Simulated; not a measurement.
**Nudged elastic band of AlH3ClF**

AlH3ClF, computed with RKS r2SCAN/def2-SVP.

One setting was made poor on purpose. It belongs to a series of runs on one base structure; here: band between the two ends. Figures and captions count atoms from 1; the log counts them from 0 in places.

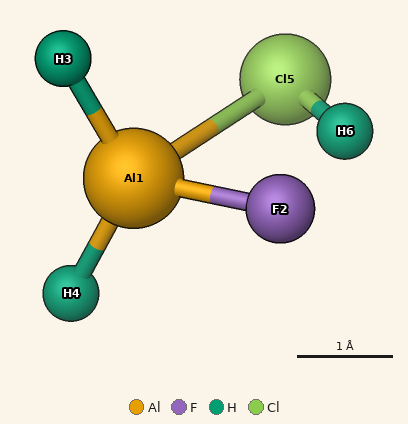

The structure as given in the input (ball-and-stick view, seen at a tilt; atoms are numbered from 1 in the order of the input). Sticks mark near contacts.

The input
```yaml
crystal:
  periodic: [false, false, false]
  atoms:
    - { symbol: Al, position_ang: [0.006247, -0.017335, 0.024729] }
    - { symbol: F, position_ang: [0.009719, 0.224594, 1.723216] }
    - { symbol: H, position_ang: [1.409533, 0.151736, -0.678185] }
    - { symbol: H, position_ang: [-1.413073, 0.069657, -0.660729] }
    - { symbol: Cl, position_ang: [0.08353, -2.474061, 0.920948] }
    - { symbol: H, position_ang: [0.062844, -1.555392, 1.870221] }
basis:
  gaussian: { orbitals: def2-SVP }
hamiltonian:
  xc: r2scan
neb:
  order_check: false
  images: 7
  f_tol: 0.05
  max_iterations: 10
  final_atoms:
    - { symbol: Al, position_ang: [0.01583194, -0.38326301, -0.11247024] }
    - { symbol: F, position_ang: [0.01809483, -0.03057273, 1.86713026] }
    - { symbol: H, position_ang: [1.40595912, 0.17695064, -0.60306713] }
    - { symbol: H, position_ang: [-1.41015726, 0.09531715, -0.58631647] }
    - { symbol: Cl, position_ang: [0.08111899, -2.46666807, 0.61365182] }
    - { symbol: H, position_ang: [0.04795238, -0.99256498, 2.02127177] }
  initial_path:
    images:
      - { positions_ang: [[0.006247, -0.017335, 0.024729], [0.009719, 0.224594, 1.723216], [1.409533, 0.151736, -0.678185], [-1.413073, 0.069657, -0.660729], [0.08353, -2.474061, 0.920948], [0.062844, -1.555392, 1.870221]] }
      - { positions_ang: [[0.00378412, -0.01075405, 0.02116775], [0.00749353, 0.16190327, 1.80495606], [1.39357235, 0.12080042, -0.70169653], [-1.39887494, 0.05646005, -0.68718813], [0.09107517, -2.45618287, 0.88235674], [0.06174977, -1.47302781, 1.88060411]] }
      - { positions_ang: [[0.00132123, -0.00417311, 0.01760651], [0.00526806, 0.09921254, 1.88669612], [1.37761171, 0.08986483, -0.72520805], [-1.38467687, 0.0432631, -0.71364726], [0.09862035, -2.43830474, 0.84376548], [0.06065553, -1.39066362, 1.89098721]] }
      - { positions_ang: [[-0.00114165, 0.00240784, 0.01404526], [0.00304259, 0.0365218, 1.96843618], [1.36165106, 0.05892925, -0.74871958], [-1.37047881, 0.03006616, -0.74010639], [0.10616552, -2.42042661, 0.80517422], [0.0595613, -1.30829943, 1.90137032]] }
      - { positions_ang: [[-0.00360454, 0.00898878, 0.01048401], [0.00081711, -0.02616893, 2.05017624], [1.34569041, 0.02799366, -0.77223111], [-1.35628075, 0.01686921, -0.76656552], [0.1137107, -2.40254848, 0.76658296], [0.05846706, -1.22593524, 1.91175342]] }
      - { positions_ang: [[0.00125458, -0.08907417, -0.02025455], [0.00513654, -0.02726988, 2.00441474], [1.36075759, 0.06523291, -0.72994011], [-1.36974988, 0.03648119, -0.72150326], [0.10556277, -2.41857838, 0.72835017], [0.05583839, -1.16759268, 1.93913301]] }
      - { positions_ang: [[0.0061137, -0.18713711, -0.05099311], [0.00945597, -0.02837083, 1.95865325], [1.37582477, 0.10247215, -0.68764912], [-1.383219, 0.05609318, -0.676441], [0.09741484, -2.43460827, 0.69011739], [0.05320972, -1.10925011, 1.96651259]] }
      - { positions_ang: [[0.01097282, -0.28520006, -0.08173168], [0.0137754, -0.02947178, 1.91289175], [1.39089194, 0.1397114, -0.64535813], [-1.39668813, 0.07570516, -0.63137874], [0.08926691, -2.45063817, 0.65188461], [0.05058105, -1.05090755, 1.99389218]] }
      - { positions_ang: [[0.01583194, -0.38326301, -0.11247024], [0.01809483, -0.03057273, 1.86713026], [1.40595912, 0.17695064, -0.60306713], [-1.41015726, 0.09531715, -0.58631647], [0.08111899, -2.46666807, 0.61365182], [0.04795238, -0.99256498, 2.02127177]] }
```

Hardware: 1 thread of Arm Neoverse V1, 24 GiB of memory available, shared host.

Run as:
```bash
dft run input.yaml --threads 1 --pin off --max-ram 2048MiB --backend cpu --events-out ev --progress --plain --runs-dir out
```

Output
```
Engine: dft, aarch64-unknown-linux-gnu
Functional definition: r2SCAN
  parameter k0 = 0.174
  parameter k1 = 0.065
  parameter a1 = 4.9479
  exchange = r2scan_x(k0 = k0, k1 = k1, a1 = a1)
  correlation = r2scan_c
710 factors; their error is unknown
mean field evaluation 1: about -21874.2907 eV, gradient 3.4e1 eV
mean field evaluation 2: about -21868.8443 eV, gradient 6.9e1 eV
mean field evaluation 4: about -21876.3611 eV, gradient 8.3e-1 eV
mean field evaluation 8: about -21876.3225 eV, gradient 1.5e-2 eV
mean field -21876.32245071 eV, -803.9400217596 hartree, gradient 5.1e-5 eV, S^2 0.000000; 0 other end points of the search recorded, 0 dependent functions left out
the calculation of the forces begins
reference -21876.32246107 eV, -803.9400221402 hartree; 21, 21 occupied and 44, 44 virtual orbitals, 710 factors
710 factors; their error is unknown
mean field evaluation 16: about -21874.9639 eV, gradient 3.2e1 eV
mean field -21876.43386878 eV, -803.9441162981 hartree, gradient 1.5e-5 eV, S^2 0.000000; 0 other end points of the search recorded, 0 dependent functions left out
[... from here on the field's lines of each further geometry are left out, up to the last ...]
NEB iter   1: max|band force component| = 2.093e0 eV/Å  barrier→ = 0.6789 eV  barrier← = 0.7903 eV  Δτ_max = 0.1951 Å  (222 SCF iters)
NEB iter   2: max|band force component| = 1.187e0 eV/Å  barrier→ = 0.0994 eV  barrier← = 0.2109 eV  Δτ_max = 0.0947 Å  (192 SCF iters)
NEB iter   3: max|band force component| = 4.692e-1 eV/Å  barrier→ = 0.0507 eV  barrier← = 0.1621 eV  CI = image 3  Δτ_max = 0.0714 Å  (191 SCF iters)
NEB iter   4: max|band force component| = 1.293e-1 eV/Å  barrier→ = 0.0329 eV  barrier← = 0.1444 eV  CI = image 3  Δτ_max = 0.0242 Å  (192 SCF iters)
the calculation of the forces begins
reference -21876.42501134 eV, -803.9437907934 hartree; 21, 21 occupied and 44, 44 virtual orbitals, 710 factors
710 factors; their error is unknown
mean field -21876.29048662 eV, -803.9388471008 hartree, gradient 7.2e-6 eV, S^2 0.000000; 1 other end points of the search recorded, 0 dependent functions left out
the calculation of the forces begins
reference -21876.29049668 eV, -803.9388474705 hartree; 21, 21 occupied and 44, 44 virtual orbitals, 710 factors
NEB iter   5: max|band force component| = 4.967e-2 eV/Å  barrier→ = 0.0320 eV  barrier← = 0.1434 eV  CI = image 3  Δτ_max = 0.0000 Å  (372 SCF iters)
```

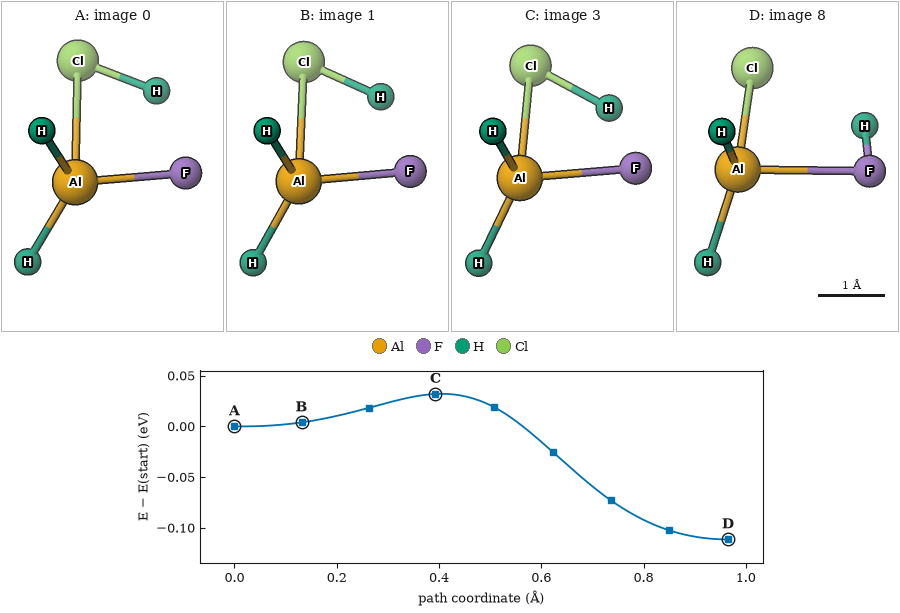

Images of the last band (counted from 0; ball-and-stick, seen at a tilt) above the energy along the path; the line is a cubic interpolation that uses the forces. The highest image is number 3, 0.032 eV above the start and 0.143 eV above the end (the climbing image); the end lies 0.111 eV below the start. The path is 0.97 Å long. The band converged in 5 iterations.

```
Total energy: -21876.29049668 eV, -803.9388474705 hartree
Atom 0 at     0.010346    -0.163429     0.000621 Å, force    -0.002694    -0.014343     0.023460 eV/Å
Atom 1 at     0.014363     0.041943     1.785806 Å, force     0.005450     0.010556    -0.020080 eV/Å
Atom 2 at     1.415464     0.152382    -0.637072 Å, force     0.002237     0.004465    -0.002090 eV/Å
Atom 3 at    -1.417509     0.073613    -0.620685 Å, force    -0.001412     0.002933    -0.002334 eV/Å
Atom 4 at     0.080477    -2.425116     0.889252 Å, force     0.002482     0.027481     0.008995 eV/Å
Atom 5 at     0.055659    -1.280194     1.782278 Å, force    -0.006062    -0.031092    -0.007951 eV/Å
Dipole moment:     0.002259    -0.048544     0.037454 e Å
this run last wrote the band of iteration 5 to [file]
```

The last band as extended XYZ (Å, eV, eV/Å)
```
6
Properties=species:S:1:pos:R:3:forces:R:3 image=0 energy=-21876.32245
Al    0.0062   -0.0173    0.0247    0.0000  -0.0026  -0.0045
F     0.0097    0.2246    1.7232    0.0003  -0.0046   0.0053
H     1.4095    0.1517   -0.6782   -0.0010   0.0015  -0.0013
H    -1.4131    0.0697   -0.6607    0.0009   0.0014  -0.0013
Cl    0.0835   -2.4741    0.9209    0.0001  -0.0020  -0.0020
H     0.0628   -1.5554    1.8702   -0.0003   0.0063   0.0038
6
Properties=species:S:1:pos:R:3:forces:R:3 image=1 energy=-21876.31857
Al    0.0064   -0.0583    0.0233    0.0008   0.0353   0.0166
F     0.0093    0.1643    1.7417    0.0015   0.0209  -0.0216
H     1.4122    0.1468   -0.6617    0.0002  -0.0016  -0.0081
H    -1.4157    0.0725   -0.6462   -0.0003  -0.0071  -0.0072
Cl    0.0847   -2.4625    0.9222   -0.0020   0.0168   0.0228
H     0.0619   -1.4636    1.8208   -0.0003  -0.0643  -0.0025
6
Properties=species:S:1:pos:R:3:forces:R:3 image=2 energy=-21876.30429
Al    0.0084   -0.1074    0.0164   -0.0102   0.0512   0.0477
F     0.0112    0.1024    1.7631    0.0097   0.0578  -0.0538
H     1.4146    0.1449   -0.6486    0.0031   0.0010  -0.0103
H    -1.4178    0.0726   -0.6296    0.0000  -0.0041  -0.0136
Cl    0.0815   -2.4406    0.9111    0.0040  -0.0088   0.0210
H     0.0608   -1.3726    1.7878   -0.0066  -0.0970   0.0090
6
Properties=species:S:1:pos:R:3:forces:R:3 image=3 energy=-21876.29049
Al    0.0103   -0.1634    0.0006   -0.0027  -0.0143   0.0235
F     0.0144    0.0419    1.7858    0.0054   0.0106  -0.0201
H     1.4155    0.1524   -0.6371    0.0022   0.0045  -0.0021
H    -1.4175    0.0736   -0.6207   -0.0014   0.0029  -0.0023
Cl    0.0805   -2.4251    0.8893    0.0025   0.0275   0.0090
H     0.0557   -1.2802    1.7823   -0.0061  -0.0311  -0.0080
6
Properties=species:S:1:pos:R:3:forces:R:3 image=4 energy=-21876.30341
Al    0.0115   -0.2139   -0.0195    0.0027  -0.1359  -0.0342
F     0.0177   -0.0012    1.8070    0.0075  -0.0994   0.0433
H     1.4147    0.1563   -0.6309   -0.0004   0.0157   0.0125
H    -1.4174    0.0786   -0.6132   -0.0001   0.0150   0.0134
Cl    0.0788   -2.4198    0.8570    0.0014   0.0250  -0.0792
H     0.0536   -1.2008    1.7998   -0.0111   0.1798   0.0443
6
Properties=species:S:1:pos:R:3:forces:R:3 image=5 energy=-21876.34740
Al    0.0126   -0.2648   -0.0424    0.0087  -0.1981  -0.0940
F     0.0204   -0.0294    1.8292    0.0010  -0.1522   0.0779
H     1.4134    0.1646   -0.6209   -0.0058   0.0177   0.0203
H    -1.4167    0.0836   -0.6053    0.0046   0.0193   0.0249
Cl    0.0783   -2.4234    0.8065   -0.0011   0.0078  -0.1644
H     0.0508   -1.1315    1.8331   -0.0074   0.3053   0.1353
6
Properties=species:S:1:pos:R:3:forces:R:3 image=6 energy=-21876.39548
Al    0.0136   -0.3124   -0.0670    0.0095  -0.1455  -0.1044
F     0.0219   -0.0405    1.8476   -0.0073  -0.0568   0.0661
H     1.4113    0.1715   -0.6106   -0.0091   0.0115   0.0153
H    -1.4155    0.0881   -0.5971    0.0088   0.0141   0.0229
Cl    0.0786   -2.4321    0.7441   -0.0018  -0.0237  -0.1584
H     0.0490   -1.0755    1.8831   -0.0001   0.2005   0.1585
6
Properties=species:S:1:pos:R:3:forces:R:3 image=7 energy=-21876.42500
Al    0.0143   -0.3520   -0.0916    0.0093  -0.0536  -0.0532
F     0.0215   -0.0384    1.8605   -0.0107   0.0093   0.0248
H     1.4087    0.1749   -0.6040   -0.0056   0.0055   0.0035
H    -1.4133    0.0925   -0.5908    0.0060   0.0048   0.0121
Cl    0.0802   -2.4464    0.6784   -0.0037  -0.0306  -0.0811
H     0.0474   -1.0315    1.9478    0.0046   0.0646   0.0938
6
Properties=species:S:1:pos:R:3:forces:R:3 image=8 energy=-21876.43387
Al    0.0158   -0.3833   -0.1125    0.0006   0.0000  -0.0045
F     0.0181   -0.0306    1.8671   -0.0001   0.0188  -0.0065
H     1.4060    0.1770   -0.6031   -0.0028  -0.0014   0.0024
H    -1.4102    0.0953   -0.5863    0.0028  -0.0017   0.0032
Cl    0.0811   -2.4667    0.6137   -0.0001   0.0045  -0.0010
H     0.0480   -0.9926    2.0213   -0.0004  -0.0203   0.0065
```

Summary

```csv
quantity,value
outcome,converged
"highest image above the start",0.032 eV
"highest image above the end",0.143 eV
wall time,2.2 min
peak memory,0.12 GiB
```

Notes

A deliberately poor setting: few iterations. Whether the highest image is a saddle point, and of what order, was not checked.
